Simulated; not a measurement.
# Honeycomb BP monolayer in a perpendicular field

Wanted: the out-of-plane response of the honeycomb BP monolayer. A positive field points along +c.

Calculated with an electronic-structure code; plane-wave DFT, PBE-D3(BJ), built-in PAW (set soft_1); PAW set soft_1.

**1. Set-up**

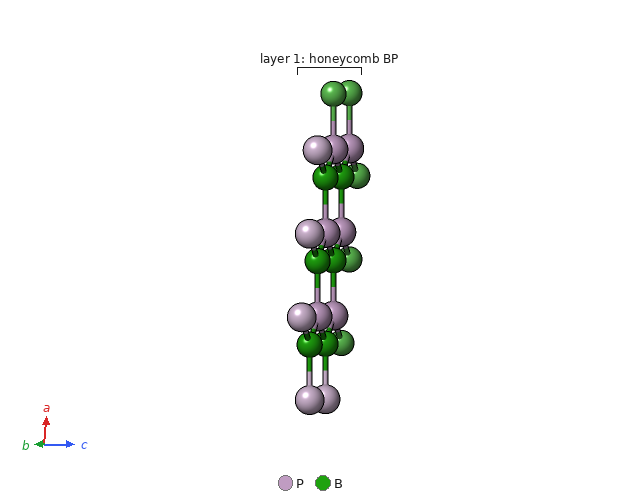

The starting structure, seen from the side, with the c axis across the page (phosphorus pink, boron green). 3×2×1 cells are drawn. Some periodic images of atoms are drawn too.

The cell holds 2 atoms: 1 P and 1 B. Cell: a = 3.210 Å, b = 3.210 Å, c = 31.000 Å, α = 90.0°, β = 90.0°, γ = 120.0°. Vacuum lies along c.

**2. Relaxation**

The starting cell is a guess, so the in-plane lattice and the atoms are relaxed first, with the slab cut off from its images along the normal.

Contents of input.yaml:

```yaml
crystal:
  lattice:
    - [3.21, 0.0, 0.0]
    - [-1.605, 2.7799415461, 0.0]
    - [0.0, 0.0, 31.0]
  atoms:
    - { symbol: P, position: [0.6666666667, 0.3333333333, 0.5] }
    - { symbol: B, position: [0.3333333333, 0.6666666667, 0.5] }
  periodic: [true, true, false]
kpoints:
  mp_grid: { grid: [12, 12, 1] }
hamiltonian:
  xc: pbe
  dispersion: d3bj
  pseudopotentials: { kind: paw, paw: { folder: soft_1 } }
scf:
  occupations: { method: fermi_dirac, width: 0.05 }
  convergence: { dr2_threshold: 1.0e-09 }
relax:
  f_tol: 0.004
  max_steps: 90
  cell: {}
output:
  write_potential: true
  write_density: true
  volumetric_format: npy
```

Launch:

```bash
$ dft run input.yaml --threads 2 --pin off --max-ram 3072MiB --backend cpu --events-out ev --progress --plain --runs-dir out
```

Numbers of over 12 decimals in the logs are rounded to 6 here.

What it wrote:

```text
Warning: relax.cell: scf.convergence.dr2_threshold = 1e-9 eV is looser than the 2e-10 eV advised for a relaxation that steers and ends on the stress (1e-10 eV for each atom of the cell: 2). What an SCF threshold leaves in a stress goes as its square root, and in the free energy as the threshold itself, and one threshold admits the most on a small cell: [figures from the program's tests cut] Set scf.convergence.dr2_threshold to 2e-10 eV or tighter. The threshold is an SCF's pass mark: one that does not reach it within its budget of iterations ends unconverged, or closes short of it on a stop that the run arms, and scf.convergence.dr2_threshold's page says what that costs each kind of run
Engine: dft, x86_64-unknown-linux-gnu
Pseudopotentials: kind: paw
Pseudopotential: P, paw, valence charge 5, recommended cutoff 420 eV (normal), soft_1/P.paw
Pseudopotential: B, paw, valence charge 3, recommended cutoff 420 eV (normal), soft_1/B.paw
Functional definition: PBE
  parameter kappa = 0.804
  parameter beta = 0.066725
  exchange = pbe_x(kappa = kappa, mu = beta*pi^2/3)
  correlation = pbe_c(beta = beta)
Crystal: 2 atoms, lattice volume = 276.632 Å³
Basis set: ecut = 420 eV, 5479 PW (Γ), exchange–correlation on 48×48×432 points (8 copies of the dense FFT grid, shifted against one another)
Bands: 8, of which v1, the nominal top of the filled ones, is band 4 counted from 1 (3 counted from 0)
Symmetry: 12 space group operations
Space group: P-6m2 (ITA 187), of the structure as read, at distance tolerance 6.5e-5 Å
k-points: 19 of 144 (time reversal used)
Non-local potential: P, projectors of the file, l = 0: 2, l = 1: 2, l = 2: 1
Non-local potential: B, projectors of the file, l = 0: 2, l = 1: 2, l = 2: 1
PAW form: soft (Blöchl's): semilocal exchange-correlation on the pseudo side does not see the compensation charge
PAW one-centre angular grid: P, 110 points (default); XC on 64 Gauss nodes
PAW one-centre angular grid: B, 110 points (default); XC on 64 Gauss nodes
Initial density: superposition of atomic densities (neutral atoms: chi_scale 0, normalization atom)
Initial wavefunctions: pseudopotential atomic-orbital guess
Functional: x = pbe(κ = 0.804, μ = 0.219515), c = pbe(β = 0.066725)
SCF iter   1: F=—  HF=-912.764146 eV  |F-HF|=—  |Δ(HF+E_count)|=         —  Δρ=2.71e-2  dr2=2.47e0  ethr=3.10e-3  ⟨swp⟩=12.6  Hψ=2237  notcnv=0
preconditioner: auto → LDOS  [metal: Δε(μ)=0.029 eV  Ē_g=11.992 eV  σ=0.050 eV  W_gap=0.15  n_scr=14 (ndim 8)  ℏωp=6.3 eV  f_vac=0.818  D(μ)=0.27/eV (n_scr^D=4)  β→1.0]
SCF iter   2: F=—  HF=-912.213689 eV  |F-HF|=—  |Δ(HF+E_count)|=   5.50e-1  Δρ=1.52e-2  dr2=8.92e-1  ethr=3.10e-3  ⟨swp⟩=4.8  Hψ=659  notcnv=0
preconditioner: auto → none  [insulator: Δε(μ)=1.622 eV  Ē_g=10.882 eV  σ=0.050 eV  W_gap=1.00  n_scr=14 (ndim 8)  ℏωp=6.3 eV  f_vac=0.835  D(μ)=0.00/eV (n_scr^D=0)  ε∞_Penn≈1.3  β→0.5]
SCF iter   3: F=—  HF=-911.938664 eV  |F-HF|=—  |Δ(HF+E_count)|=   2.75e-1  Δρ=1.82e-3  dr2=5.49e-3  ethr=3.10e-3  ⟨swp⟩=3.7  Hψ=518  notcnv=0
SCF iter   4: F=—  HF=-911.941090 eV  |F-HF|=—  |Δ(HF+E_count)|=   2.43e-3  Δρ=5.34e-4  dr2=4.11e-4  ethr=6.86e-5  ⟨swp⟩=3.6  Hψ=376  notcnv=0  defer=1
SCF iter   5: F=—  HF=-911.941680 eV  |F-HF|=—  |Δ(HF+E_count)|=   5.91e-4  Δρ=5.39e-5  dr2=4.45e-6  ethr=5.13e-6  ⟨swp⟩=3.7  Hψ=349  notcnv=0
SCF iter   6: F=—  HF=-911.941693 eV  |F-HF|=—  |Δ(HF+E_count)|=   1.28e-5  Δρ=1.66e-5  dr2=6.28e-7  ethr=5.56e-8  ⟨swp⟩=3.3  Hψ=340  notcnv=0
SCF iter   7: F=—  HF=-911.941696 eV  |F-HF|=—  |Δ(HF+E_count)|=   2.94e-6  Δρ=3.09e-6  dr2=3.42e-8  ethr=7.85e-9  ⟨swp⟩=2.4  Hψ=273  notcnv=0
SCF iter   8: F=-911.941696 eV  HF=-911.941696 eV  |F-HF|=5.50e-9  |Δ(HF+E_count)|=   3.62e-8  Δρ=5.92e-7  dr2=8.16e-10  ethr=1.25e-11  ⟨swp⟩=10.6  Hψ=1185  notcnv=0
SCF 1 converged in 8 iterations: F = -911.941696 eV  dr2 = 8.16e-10
  greatest PAW one-centre occupation: 0.767 electrons in one spin orbital (limit 2), on the P atom at site 0 (counted from 0), in its partial waves of l = 0
relax step   1: F+E_penalty+E_count = -911.94169606 eV  Δ(F+E_penalty+E_count) = +0.000e0 eV  max|allowed force component| = 1.665e-16 eV/Å  Δτ_max = 0.0000 Å  P = -0.252 N/m  Ω = 276.632 Å³  fix = [c, alpha, beta]  reactions: c -0.000 N/m  (8 SCF iters, accepted)
Crystal: 2 atoms, lattice volume = 276.292 Å³
Initial density: handed on by an earlier stage of this run
Initial wavefunctions: those handed on with the density
iter 1 solved again at ethr=5.07e-7 eV; its pass at ethr=3.10e-3 eV (dr2=4.06e-5 eV) is discarded
SCF iter   1: F=—  HF=-911.941869 eV  |F-HF|=—  |Δ(HF+E_count)|=         —  Δρ=9.55e-5  dr2=3.94e-5  ethr=5.07e-7  ⟨swp⟩=2.9  Hψ=1453  notcnv=0
preconditioner: auto → none  [insulator: Δε(μ)=0.886 eV  Ē_g=11.245 eV  σ=0.050 eV  W_gap=1.00  n_scr=14 (ndim 8)  ℏωp=6.3 eV  f_vac=0.832  D(μ)=0.00/eV (n_scr^D=0)  ε∞_Penn≈1.3]
SCF iter   2: F=—  HF=-911.941844 eV  |F-HF|=—  |Δ(HF+E_count)|=   2.50e-5  Δρ=2.78e-5  dr2=2.60e-6  ethr=4.92e-7  ⟨swp⟩=2.5  Hψ=252  notcnv=0
SCF iter   3: F=—  HF=-911.941843 eV  |F-HF|=—  |Δ(HF+E_count)|=   1.29e-6  Δρ=8.57e-6  dr2=1.84e-7  ethr=3.25e-8  ⟨swp⟩=2.9  Hψ=271  notcnv=0
SCF iter   4: F=—  HF=-911.941843 eV  |F-HF|=—  |Δ(HF+E_count)|=   2.29e-7  Δρ=3.03e-6  dr2=1.80e-8  ethr=2.30e-9  ⟨swp⟩=2.7  Hψ=262  notcnv=0
SCF iter   5: F=-911.941843 eV  HF=-911.941843 eV  |F-HF|=1.89e-10  |Δ(HF+E_count)|=  1.02e-10  Δρ=5.49e-7  dr2=7.40e-10  ethr=1.25e-11  ⟨swp⟩=10.3  Hψ=1125  notcnv=0
SCF 2 converged in 5 iterations: F = -911.941843 eV  dr2 = 7.40e-10
relax step   2: F+E_penalty+E_count = -911.94184261 eV  Δ(F+E_penalty+E_count) = -1.465e-4 eV  max|allowed force component| = 5.644e-16 eV/Å  Δτ_max = 0.0000 Å  P = -0.138 N/m  Ω = 276.292 Å³  energy of the carried Pulay correction = +1.312e-5 eV  fix = [c, alpha, beta]  reactions: c -0.000 N/m  (5 SCF iters, accepted)
Crystal: 2 atoms, lattice volume = 275.885 Å³
iter 1 solved again at ethr=7.32e-7 eV; its pass at ethr=3.10e-3 eV (dr2=5.86e-5 eV) is discarded
SCF iter   1: F=—  HF=-911.941947 eV  |F-HF|=—  |Δ(HF+E_count)|=         —  Δρ=1.15e-4  dr2=5.68e-5  ethr=7.32e-7  ⟨swp⟩=2.6  Hψ=1431  notcnv=0
preconditioner: auto → none  [insulator: Δε(μ)=0.883 eV  Ē_g=11.254 eV  σ=0.050 eV  W_gap=1.00  n_scr=14 (ndim 8)  ℏωp=6.3 eV  f_vac=0.832  D(μ)=0.00/eV (n_scr^D=0)  ε∞_Penn≈1.3]
SCF iter   2: F=—  HF=-911.941916 eV  |F-HF|=—  |Δ(HF+E_count)|=   3.02e-5  Δρ=3.33e-5  dr2=3.70e-6  ethr=7.10e-7  ⟨swp⟩=2.6  Hψ=242  notcnv=0
SCF iter   3: F=—  HF=-911.941916 eV  |F-HF|=—  |Δ(HF+E_count)|=   8.63e-7  Δρ=1.02e-5  dr2=2.56e-7  ethr=4.63e-8  ⟨swp⟩=2.7  Hψ=253  notcnv=0
SCF iter   4: F=—  HF=-911.941915 eV  |F-HF|=—  |Δ(HF+E_count)|=   9.98e-7  Δρ=3.62e-6  dr2=2.51e-8  ethr=3.20e-9  ⟨swp⟩=2.7  Hψ=255  notcnv=0
SCF iter   5: F=—  HF=-911.941915 eV  |F-HF|=—  |Δ(HF+E_count)|=  1.33e-10  Δρ=7.20e-7  dr2=1.33e-9  ethr=3.14e-10  ⟨swp⟩=2.6  Hψ=242  notcnv=0
SCF iter   6: F=-911.941915 eV  HF=-911.941915 eV  |F-HF|=1.32e-11  |Δ(HF+E_count)|=  1.34e-10  Δρ=5.72e-8  dr2=7.99e-12  ethr=1.25e-11  ⟨swp⟩=11.3  Hψ=996  notcnv=0
SCF 3 converged in 6 iterations: F = -911.941915 eV  dr2 = 7.99e-12
  greatest PAW one-centre occupation: 0.768 electrons in one spin orbital (limit 2), on the P atom at site 0 (counted from 0), in its partial waves of l = 0
relax step   3: F+E_penalty+E_count = -911.94191454 eV  Δ(F+E_penalty+E_count) = -7.194e-5 eV  max|allowed force component| = 1.388e-16 eV/Å  Δτ_max = 0.0000 Å  P = +0.001 N/m  Ω = 275.885 Å³  energy of the carried Pulay correction = +2.887e-5 eV  fix = [c, alpha, beta]  reactions: c +0.000 N/m  (6 SCF iters, accepted)
Initial wavefunctions: pseudopotential atomic-orbital guess (no wavefunctions were taken with the density)
iter 1 solved again at ethr=6.89e-6 eV; its pass at ethr=3.10e-3 eV (dr2=5.51e-4 eV) is discarded
SCF iter   1: F=—  HF=-911.941893 eV  |F-HF|=—  |Δ(HF+E_count)|=         —  Δρ=2.49e-6  dr2=7.36e-9  ethr=6.89e-6  ⟨swp⟩=3.8  Hψ=2684  notcnv=0
eigensolver tolerance schedule: the retry pair's looser diagonalisation over-reported the residual by 74859.65 of it (diagonalisation noise at an unbounded share of the residual, at the tolerance the schedule requests for it); recorded, not acted on — ethr = c·dr2/N_el stays at c = 1.0e-1
preconditioner: auto → none  [insulator: Δε(μ)=0.887 eV  Ē_g=11.249 eV  σ=0.050 eV  W_gap=1.00  n_scr=14 (ndim 8)  ℏωp=6.3 eV  f_vac=0.832  D(μ)=0.00/eV (n_scr^D=0)  ε∞_Penn≈1.3]
SCF iter   2: F=—  HF=-911.941887 eV  |F-HF|=—  |Δ(HF+E_count)|=   6.30e-6  Δρ=1.58e-6  dr2=5.95e-9  ethr=9.21e-11  ⟨swp⟩=6.4  Hψ=513  notcnv=0
SCF iter   3: F=—  HF=-911.941887 eV  |F-HF|=—  |Δ(HF+E_count)|=   1.03e-9  Δρ=9.45e-7  dr2=1.24e-9  ethr=7.44e-11  ⟨swp⟩=2.1  Hψ=196  notcnv=0
SCF iter   4: F=-911.941887 eV  HF=-911.941887 eV  |F-HF|=1.13e-10  |Δ(HF+E_count)|=  4.70e-10  Δρ=3.58e-7  dr2=1.28e-10  ethr=1.25e-11  ⟨swp⟩=15.5  Hψ=1385  notcnv=0
SCF 4 converged in 4 iterations: F = -911.941887 eV  dr2 = 1.28e-10
relax step   4: F+E_penalty+E_count = -911.94188696 eV  Δ(F+E_penalty+E_count) = +2.758e-5 eV  max|allowed force component| = 1.758e-16 eV/Å  Δτ_max = 0.0000 Å  P = +0.000 N/m  Ω = 275.885 Å³  fix = [c, alpha, beta]  reactions: c +0.000 N/m  stress off target by 1.47e-4 N/m on what of the cell is left free  SCF on the basis re-selected at this cell (its energy is not comparable with the rows above)  (4 SCF iters)
basis re-selected at this cell: Δ(F+E_penalty+E_count) = +2.758e-5 eV, ΔP = -0.001 N/m vs the last step (what re-selecting the basis moved, of the pressure what is left beyond the Pulay correction that the steps carried, after the strain that the cell walked since its last selection, with what the two solves' SCF thresholds leave and, on support functions, any second-order correction that the steps lacked; it is no m [...]
SCF converged after 4 iterations
Free energy (F): -911.941887 eV
Harris-Foulkes:  -911.941887 eV  (|F-HF|=1.13e-10)
Internal energy: -911.941883 eV  (E = F + TS)
E sigma→0 (E₀):  -911.941885 eV
Entropy (-TS):   -0.000004 eV (-0.002 meV/atom)
Fermi energy:    -4.665711 eV
--- Per-component energies (eV) ---
  E_band       = -89.141140
  E_kinetic    = 117.719309
  E_local      = -4709.812996  (includes V_loc(G=0)·N_el)
  E_nonlocal   = 40.723204
  E_hartree    = 2285.563815
  E_xc         = -105.064265
  E_vxc        = -98.591317  (∫ρ·V_xc dr)
  E_paw        = -636.410001  (= ΣΔE_a)
  E_vpaw       = -10.306993  (= ΣTr[D̂ρ^β])
  E_aug_tail   = 0.000005  (compensation charges beyond the density's cutoff)
  E_ewald      = 2095.596174
  E_disp       = -0.257129  (pairwise vdW)
  E_smearing   = -0.000004  (= −TS)
  E_closure    = -0.000000  (closes the sum)
  Σ components = -911.941887   (vs F -911.941887, Δ=0.00e0)
--- Forces (eV/Å), atoms counted from 1 ---
  atom   1  P     -0.00000000    -0.00000000     0.00000000
  atom   2  B     -0.00000000    -0.00000000     0.00000000
  max |Σ_I F_I| component: 3.89e-16 eV/Å
--- 2D stress c σ (N/m, compression-positive) ---
        0.000147      -0.000000      -0.000000
        0.000000       0.000147      -0.000000
       -0.000000      -0.000000       0.000000
  P = ½ c Tr σ = 0.0001 N/m
--- Band table (eV; the first three rows and the last of 19) ---
  k-point 0: bands = ["-18.8283", "-9.2791", "-6.7687", "-6.7687", "-1.3642", "-0.4413", "-0.4413", "-0.2517"]
  k-point 1: bands = ["-18.7223", "-9.1640", "-7.3051", "-6.9739", "-1.2461", "-0.6256", "-0.1189", "-0.0108"]
  k-point 2: bands = ["-18.4073", "-8.8213", "-8.5697", "-7.4482", "-1.1478", "-0.7534", "0.2773", "0.7658"]
  k-point 18: bands = ["-15.3790", "-13.0365", "-11.4042", "-5.1094", "-4.2220", "1.2652", "2.1907", "3.3543"]
  the weakly bound empty levels are not read free of the cell's end (no_gap_told)
--- Relaxed structure (3 steps of the walk, 3 accepted, 1 SCFs on fresh bases) ---
  F+E_penalty+E_count = -911.94188696 eV   max|allowed force component| = 1.758e-16 eV/Å   (the final SCF, on the basis selected at the relaxed cell)
  cell:  # Å, volume = 275.8846 Å³
    - [3.205661, -2.408596313760696e-19, 0]
    - [-1.602831, 2.776184, 0]
    - [0, 0, 31.0]
  atoms:
    - { symbol: P, position: [0.666667, 0.333333, 0.5] }
    - { symbol: B, position: [0.333333, 0.666667, 0.5] }
```

The job ended after 6.4 s (2 threads of Intel Xeon 6975P-C (Granite Rapids), shared host; peak memory 0.5 GiB; 12 s of CPU time).

The steps of the relaxation:

| step | energy less that of the first step (eV) | largest force component (eV/Å) | volume (Å³) |
| --- | --- | --- | --- |
| 1 | 0.0000 | 0.0000 | 276.63 |
| 2 | -0.0001 | 0.0000 | 276.29 |
| 3 | -0.0002 | 0.0000 | 275.88 |
| 4* | -0.0002 | 0.0000 | 275.88 |

Relaxation steps marked * repeat the geometry before them on a plane-wave basis chosen anew for their cell, so energy and pressure can jump there.

The run keeps the 12 symmetry operations that it works with, so distortions that break them were not tested.

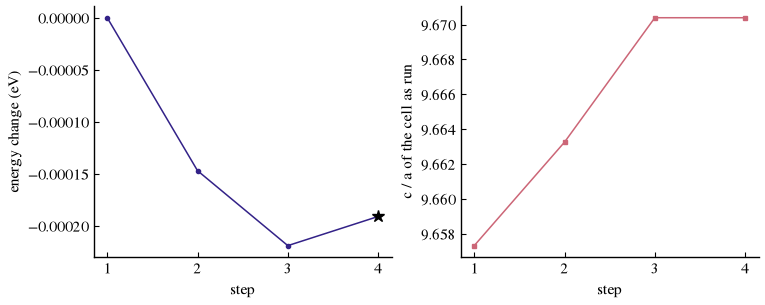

Energy and cell shape along the relaxation. Stars mark steps on a basis chosen anew.

| cell as run | before | after | change |
| --- | --- | --- | --- |
| a (Å) | 3.210 | 3.206 | -0.1 % |
| b (Å) | 3.210 | 3.206 | -0.1 % |

Final coordinates:

```cif
data_structure
_symmetry_space_group_name_H-M 'P 1'
_symmetry_Int_Tables_number 1
_cell_length_a 3.2057
_cell_length_b 3.2057
_cell_length_c 31.0000
_cell_angle_alpha 90.000
_cell_angle_beta 90.000
_cell_angle_gamma 120.000
_cell_volume 275.88
loop_
_atom_site_label
_atom_site_type_symbol
_atom_site_fract_x
_atom_site_fract_y
_atom_site_fract_z
_atom_site_occupancy
P1 P 0.66667 0.33333 0.50000 1
B2 B 0.33333 0.66667 0.50000 1
```

The lattice constant a goes from 3.210 to 3.206 Å.

[end of part 1 of 2]

[Logs are printed without paths, hosts, clocks, repeated set-up lines and the standing remarks that a program may print on its own settings, such as how far it seeks lower states.]

[Hosts, paths, dates, database ids (printed as entryN), source tags and the programs' standing remarks are cut or masked in the printed files.]

[Maps of the electrostatic potential energy from the program leave out the sawtooth potential of an applied field or a dipole correction, so their vacuum need not be flat; planar profiles and work functions include it.]
